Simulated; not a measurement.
# CH₃AsNa radical: an energy map over two coordinates, part 2 of 2

Aim: map the energy of CH3AsNa, SMILES [Na][CH][AsH2], spin multiplicity 2 over two coordinates, and find its wells, ridges and stiffness.

UHF-MP2, frozen core/def2-TZVP. The steps go on from the part before.

## Step 4: Point (96°, 0.114 Å)

The input, input.yaml:

```yaml
crystal:
  periodic: [false, false, false]
  atoms:
    - { symbol: Na, position_ang: [-1.877025, -1.789958, 1.18826] }
    - { symbol: C, position_ang: [-0.090148, -0.871064, -0.051801] }
    - { symbol: As, position_ang: [0.841349, 0.868653, 0.398752] }
    - { symbol: H, position_ang: [0.669079, -1.483617, -0.770147] }
    - { symbol: H, position_ang: [0.952335, 1.563661, -0.95108] }
    - { symbol: H, position_ang: [-0.355404, 1.704239, 0.814786] }
magnetization:
  spin_polarized: true
  initial_magnetization: 1
basis:
  gaussian: { orbitals: def2-TZVP }
hamiltonian:
  xc: hf
output:
  forces: true
correlation:
  method: mp2
scf:
  omitted_lower_state_checks: [cluster_reference]
```

Launch:

```sh
$ dft run input.yaml --threads 1 --pin off --max-ram 2560MiB --backend cpu --events-out ev --progress --plain --runs-dir out
```

The log of the run, shortened:

```text
Warning: RAYON_NUM_THREADS=1 ignored (pool sized by the plan → 1); use --threads N
[...]
Functional definition: HF
[...]
961 factors; integrals over basis functions are off by at most 9.3e-4 eV
[...]
mean field -66275.59896610 eV, -2435.5833387897 hartree, gradient 8.9e-6 eV, S^2 0.775303; 2 other end points of the search recorded, 0 dependent functions left out
11 core orbitals not correlated: weight in the atoms' cores, before any rotation towards them, 1.000 or more for the frozen orbitals, at most 0.000 for the correlated occupied ones
reference -66275.59896610 eV, -2435.5833387897 hartree; 16, 15 occupied and 102, 103 virtual orbitals, 961 factors
second order -15.89459657 eV of doubles, -0.00000000 eV of singles
[...]
Total energy: -66291.49356267 eV, -2436.1674544400 hartree
Atom 0 at    -1.877025    -1.789958     1.188260 Å, force     0.410574     0.225476    -0.303702 eV/Å
Atom 1 at    -0.090148    -0.871064    -0.051801 Å, force     1.724606    -0.310811    -0.873508 eV/Å
Atom 2 at     0.841349     0.868653     0.398752 Å, force    -0.431476    -1.212927    -0.329331 eV/Å
Atom 3 at     0.669079    -1.483617    -0.770147 Å, force    -1.582346     1.476131     1.547051 eV/Å
Atom 4 at     0.952335     1.563661    -0.951080 Å, force    -0.061376    -0.074723     0.025545 eV/Å
Atom 5 at    -0.355404     1.704239     0.814786 Å, force    -0.059982    -0.103145    -0.066056 eV/Å
Dipole moment:    -1.333881    -0.879251     0.689491 e Å
Checks for a lower state left out: cluster_reference
```

Wall time 27 s (1 thread of Arm Neoverse N1, shared host); peak memory 0.41 GiB.

Energy on the map's scale: 7.0 kcal/mol.

## Step 5: Grid point (84°, 0.298 Å)

The input, input.yaml:

```yaml
crystal:
  periodic: [false, false, false]
  atoms:
    - { symbol: Na, position_ang: [-2.31662, -1.663888, 0.892688] }
    - { symbol: C, position_ang: [-0.090148, -0.871064, -0.051801] }
    - { symbol: As, position_ang: [0.665441, 1.1983, 0.099428] }
    - { symbol: H, position_ang: [0.619715, -1.468269, -1.094292] }
    - { symbol: H, position_ang: [0.631328, 1.687378, -1.341765] }
    - { symbol: H, position_ang: [-0.621905, 1.919942, 0.453658] }
magnetization:
  spin_polarized: true
  initial_magnetization: 1
basis:
  gaussian: { orbitals: def2-TZVP }
hamiltonian:
  xc: hf
output:
  forces: true
correlation:
  method: mp2
scf:
  omitted_lower_state_checks: [cluster_reference]
```

Launch:

```sh
$ dft run input.yaml --threads 1 --pin off --max-ram 2560MiB --backend cpu --events-out ev --progress --plain --runs-dir out
```

The log of the run, shortened:

```text
Warning: RAYON_NUM_THREADS=1 ignored (pool sized by the plan → 1); use --threads N
[...]
Functional definition: HF
[...]
961 factors; integrals over basis functions are off by at most 8.9e-4 eV
[...]
mean field -66274.38261913 eV, -2435.5386388629 hartree, gradient 9.1e-6 eV, S^2 0.800637; 2 other end points of the search recorded, 0 dependent functions left out
11 core orbitals not correlated: weight in the atoms' cores, before any rotation towards them, 1.000 or more for the frozen orbitals, at most 0.000 for the correlated occupied ones
reference -66274.38261913 eV, -2435.5386388629 hartree; 16, 15 occupied and 102, 103 virtual orbitals, 961 factors
second order -15.84894283 eV of doubles, -0.00000000 eV of singles
[...]
Total energy: -66290.23156195 eV, -2436.1210767690 hartree
Atom 0 at    -2.316620    -1.663888     0.892688 Å, force     0.934542     0.320513    -0.367904 eV/Å
Atom 1 at    -0.090148    -0.871064    -0.051801 Å, force     1.764076     0.322357    -2.639727 eV/Å
Atom 2 at     0.665441     1.198300     0.099428 Å, force    -0.439491    -2.394242    -0.245098 eV/Å
Atom 3 at     0.619715    -1.468269    -1.094292 Å, force    -2.029734     2.083436     3.240656 eV/Å
Atom 4 at     0.631328     1.687378    -1.341765 Å, force    -0.116308    -0.147035     0.077494 eV/Å
Atom 5 at    -0.621905     1.919942     0.453658 Å, force    -0.113085    -0.185029    -0.065420 eV/Å
Dipole moment:    -1.711558    -0.826976     0.554859 e Å
Checks for a lower state left out: cluster_reference
```

It took 27 s on 1 thread of Arm Neoverse N1, shared host; peak memory 0.41 GiB.

That is 36.1 kcal/mol from the zero.

## Step 6: Grid point (90°, −0.009 Å)

The input, input.yaml:

```yaml
crystal:
  periodic: [false, false, false]
  atoms:
    - { symbol: Na, position_ang: [-1.926058, -1.659492, 0.956737] }
    - { symbol: C, position_ang: [-0.090148, -0.871064, -0.051801] }
    - { symbol: As, position_ang: [0.67677, 0.846176, 0.226413] }
    - { symbol: H, position_ang: [0.531175, -1.381954, -0.785098] }
    - { symbol: H, position_ang: [0.712161, 1.442452, -1.173803] }
    - { symbol: H, position_ang: [-0.566901, 1.627522, 0.608884] }
magnetization:
  spin_polarized: true
  initial_magnetization: 1
basis:
  gaussian: { orbitals: def2-TZVP }
hamiltonian:
  xc: hf
output:
  forces: true
correlation:
  method: mp2
scf:
  omitted_lower_state_checks: [cluster_reference]
```

Launch:

```sh
$ dft run input.yaml --threads 1 --pin off --max-ram 2560MiB --backend cpu --events-out ev --progress --plain --runs-dir out
```

The log of the run, shortened:

```text
Warning: RAYON_NUM_THREADS=1 ignored (pool sized by the plan → 1); use --threads N
[...]
Functional definition: HF
[...]
961 factors; integrals over basis functions are off by at most 7.5e-4 eV
[...]
mean field -66275.86803069 eV, -2435.5932267311 hartree, gradient 2.3e-6 eV, S^2 0.771929; 1 other end points of the search recorded, 0 dependent functions left out
11 core orbitals not correlated: weight in the atoms' cores, before any rotation towards them, 1.000 or more for the frozen orbitals, at most 0.000 for the correlated occupied ones
reference -66275.86803069 eV, -2435.5932267311 hartree; 16, 15 occupied and 102, 103 virtual orbitals, 961 factors
second order -15.92000650 eV of doubles, -0.00000000 eV of singles
[...]
Total energy: -66291.78803719 eV, -2436.1782761791 hartree
Atom 0 at    -1.926058    -1.659492     0.956737 Å, force    -0.023576    -0.024750     0.041613 eV/Å
Atom 1 at    -0.090148    -0.871064    -0.051801 Å, force    -0.242774     0.038845     0.052875 eV/Å
Atom 2 at     0.676770     0.846176     0.226413 Å, force     0.071796     0.136292     0.043249 eV/Å
Atom 3 at     0.531175    -1.381954    -0.785098 Å, force     0.195914    -0.168875    -0.148727 eV/Å
Atom 4 at     0.712161     1.442452    -1.173803 Å, force    -0.002041     0.001990    -0.003012 eV/Å
Atom 5 at    -0.566901     1.627522     0.608884 Å, force     0.000680     0.016498     0.014001 eV/Å
Dipole moment:    -1.336449    -0.795042     0.508913 e Å
Checks for a lower state left out: cluster_reference
```

Wall time 26 s (1 thread of Arm Neoverse N1, shared host); peak memory 0.41 GiB.

Energy on the map's scale: 0.16 kcal/mol.

## Step 7: Energy over the grid

81 points were computed. Energies in kcal/mol, from the relaxed molecule at the same level:

```tsv
change of the bonds C2–Na1, C2–As3, C2–H4, all alike (Å) ↓, umbrella angle at C2 (between each of its bonds and their common axis; 90 is planar) (°) →	66	72	78	84	90	96	102	108	114
0.298	38.5	37.1	36.4	36.1	35.9	35.6	35.5	35.9	37.0
0.236	28.5	26.7	25.6	24.9	24.6	24.5	24.6	25.3	26.8
0.175	20.1	17.8	16.3	15.4	14.9	14.8	15.1	16.2	18.2
0.114	13.7	10.8	8.8	7.6	7.0	7.0	7.5	8.9	11.5
0.053	9.9	6.4	4.0	2.5	1.8	1.7	2.5	4.3	7.5
−0.009	9.7	5.7	2.9	1.1	0.2	0.2	1.2	3.4	7.2
−0.070	14.7	10.1	6.8	4.7	3.7	3.8	5.1	7.7	12.0
−0.131	26.5	21.4	17.7	15.3	14.1	14.3	15.8	19.0	23.9
−0.193	48.1	42.4	38.3	35.7	34.4	34.7	36.5	40.1	45.7
```

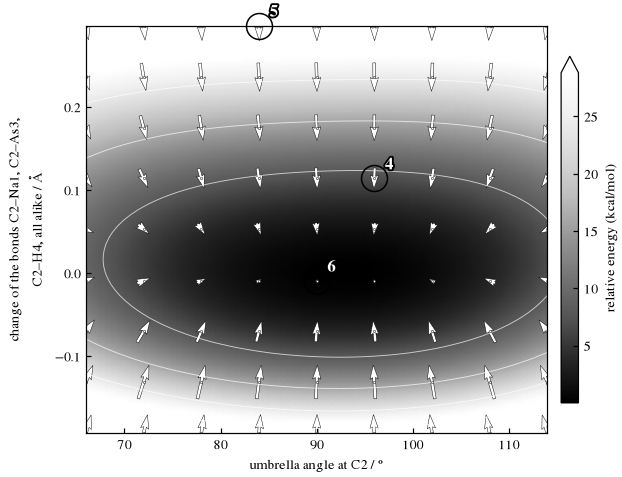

The map; numbers mark the steps of this session that print a point's run. In the figure: a smooth colour map, dots at the grid points, arrows along the force (downhill), longer where it is stronger, one colour for all values above the top of the scale. Between grid points the surface is interpolated.

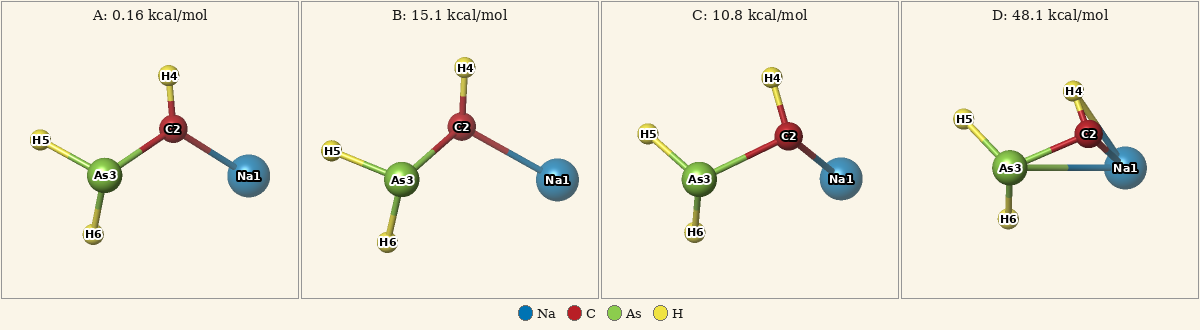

Structures on the grid, at one scale: A at (90°, −0.009 Å); B at (102°, 0.175 Å); C at (72°, 0.114 Å); D at (66°, −0.193 Å).

On the same grid, largest force on an atom (eV/Å):

| change of the bonds C2–Na1, C2–As3, C2–H4, all alike (Å) ↓, umbrella angle at C2 (between each of its bonds and their common axis; 90 is planar) (°) → | 66 | 72 | 78 | 84 | 90 | 96 | 102 | 108 | 114 |
| --- | --- | --- | --- | --- | --- | --- | --- | --- | --- |
| 0.298 | 4.5 | 4.2 | 4.3 | 4.4 | 4.4 | 4.4 | 4.3 | 4.2 | 4.3 |
| 0.236 | 4.2 | 3.8 | 3.9 | 4.0 | 4.0 | 4.0 | 3.9 | 3.8 | 4.0 |
| 0.175 | 3.7 | 3.3 | 3.4 | 3.5 | 3.5 | 3.5 | 3.4 | 3.3 | 3.6 |
| 0.114 | 3.0 | 2.7 | 2.6 | 2.7 | 2.7 | 2.7 | 2.6 | 2.6 | 3.0 |
| 0.053 | 2.0 | 1.8 | 1.5 | 1.5 | 1.5 | 1.5 | 1.4 | 1.7 | 2.0 |
| −0.009 | 1.1 | 0.8 | 0.5 | 0.4 | 0.3 | 0.3 | 0.5 | 0.7 | 1.1 |
| −0.070 | 3.3 | 3.0 | 2.9 | 2.8 | 2.8 | 2.8 | 2.9 | 3.1 | 3.3 |
| −0.131 | 6.7 | 6.5 | 6.4 | 6.3 | 6.3 | 6.3 | 6.4 | 6.6 | 6.8 |
| −0.193 | 11.6 | 11.5 | 11.4 | 11.3 | 11.3 | 11.3 | 11.4 | 11.5 | 11.7 |

## Step 8: Summary of results

This closing draws on all 2 parts.

| quantity | value |
| --- | --- |
| lowest point | (90°, −0.009 Å), 0.16 kcal/mol |
| highest computed point | (66°, −0.193 Å), 47.9 kcal/mol above the lowest |
| largest force on an atom (eV/Å) | 0.3 at (90°, −0.009 Å) to 11.7 at (114°, −0.193 Å); 0.3 at the lowest point |
| time for the whole task | 41 min on 1 thread, shared host |

What this shows: The lowest computed point is at (90°, −0.009 Å), 0.16 kcal/mol from the relaxed molecule at the same level. The grid is coarse, so the lowest point of the scanned range may lie between grid points; coordinates that were held can hide deeper minima. The grid shows no well of another kind. The highest computed point, (66°, −0.193 Å), lies 47.9 kcal/mol above the lowest. Round the minimum the two coordinates are nearly uncoupled.
